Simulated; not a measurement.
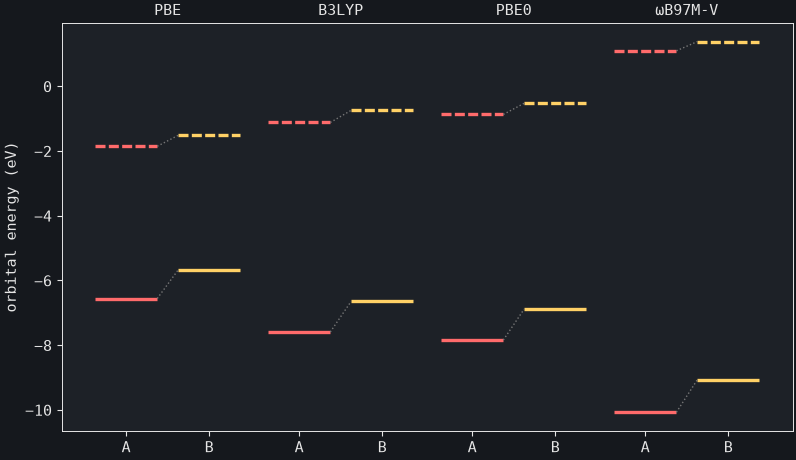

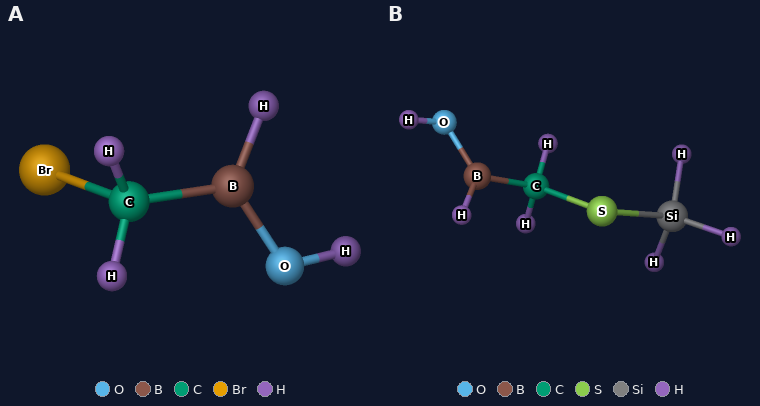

One change: A, CH₄BBrO (SMILES OBCBr), becomes B, CH₇BOSSi (SMILES OBCS[SiH3]). Br on C is replaced by SiH₃S (bound through S). HOMO (solid) and LUMO (dashed) computed in def2-TZVPP at PBE0-D4/def2-TZVP geometries, both minima by their frequencies, gas phase. Empty levels above zero depend strongly on the basis.

What does the change do to HOMO and LUMO?

PBE: the HOMO rises by 0.88 eV, the LUMO rises by 0.34 eV, and the separation goes from 4.70 to 4.16 eV. B3LYP: the HOMO rises by 0.95 eV, the LUMO rises by 0.37 eV, and the separation goes from 6.48 to 5.90 eV. PBE0: the HOMO rises by 0.96 eV, the LUMO rises by 0.34 eV, and the separation goes from 6.97 to 6.36 eV. ωB97M-V: the HOMO rises by 1.00 eV, the LUMO rises by 0.28 eV, and the separation goes from 11.17 to 10.46 eV.

Do the functionals agree on the effect?

They agree on the direction for both levels; the HOMO shift lies between 0.88 and 1.00 eV and the LUMO shift between 0.28 and 0.37 eV, while the separations themselves differ by up to 6.5 eV between functionals.

Caveats: one conformer of each flexible molecule.
